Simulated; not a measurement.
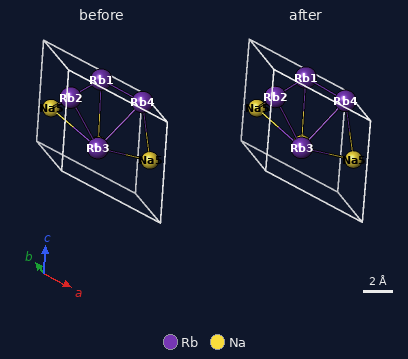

The structure of crystalline Rb$_{2}$Na (built on the cubic Laves (C15)_227 type) before (left) and after (right) a relaxation, at one scale.

Style: ball-and-stick. Shown: the cell of the calculation, slightly off an axis.

Case: the structure that the rattled cubic Laves (C15) type (Fd-3m, No. 227) fell into.

Level of theory: DFT PBE, scalar-relativistic, plane waves, PAW.

Input file:
```yaml
crystal:
  lattice:
    - [7.8569399591, 0.0, 0.0]
    - [-2.5621469142, 7.8530588363, 0.0]
    - [-2.8754077189, -3.3422224473, 6.9958587007]
  atoms:
    - { symbol: Rb, position: [0.5814232932, 0.9668383193, 0.9202149067] }
    - { symbol: Rb, position: [0.0837312738, 0.1749201895, 0.7169982932] }
    - { symbol: Rb, position: [0.3960365521, 0.2165486176, 0.3660422297] }
    - { symbol: Rb, position: [0.9066023799, 0.6174146977, 0.9692933725] }
    - { symbol: Na, position: [0.0052892488, 0.5685953801, 0.4568299618] }
    - { symbol: Na, position: [0.5269172522, 0.705682796, 0.3206212361] }
basis:
  ecutwfc: 420
kpoints:
  mp_grid: { grid: [6, 6, 6] }
hamiltonian:
  xc: pbe
scf:
  occupations: { method: gaussian, width: 0.1 }
output:
  forces: true
  stress: true
  eigenvalues: true
relax:
  adjacent_minimum: "off"
  f_tol: 0.01
  max_steps: 80
  cell: { stress_tol: 0.05 }
```

Run as
```bash
dft run input.yaml --threads 1 --pin off --max-ram 2560MiB --backend cpu --events-out ev --progress --plain --runs-dir out
```

> Summarise the run.

The run was cut off at its time limit before the relaxation converged, so the last structure is only a point on the way. The atom that moves furthest relative to the cell is Na5 (0.079 Å along [3 1 0]). By element the largest moves are Na 0.079 Å, Rb 0.050 Å. Cell: a 7.857 → 7.698 Å (−2.0 %), b 8.260 → 8.313 Å (+0.6 %), c 8.269 → 8.294 Å (+0.3 %), α 106.0° → 105.8°, β 110.3° → 109.8°, γ 108.1° → 108.2°. Volume −0.3 %. Among the contacts that change: Rb2–Na5 4.615 → 4.692 Å, Rb1–Rb3 4.622 → 4.549 Å, Rb1–Rb2 4.833 → 4.764 Å, Rb2–Na6 4.755 → 4.821 Å. Among the angles between lasting bonds that change: Rb1–Na5–Rb4 113.8° → 117.0°, Rb1–Na6–Rb4 98.8° → 101.2°. The space group stays P1 (No. 1). Over 2 geometry steps the energy falls by 0.8 meV per atom. Largest force component: 0.012 eV/Å at the start, 0.0065 eV/Å at the end. Pressure: 0.00 GPa at the start and 0.01 GPa at the end.

Time and hardware: the PBE cell relaxation behind this (6 atoms in its input) was stopped at its time limit after 7.7 min of wall time on one thread of Arm Neoverse V2, with a peak memory of 1.3 GiB. The host was shared, and the program was a development build.
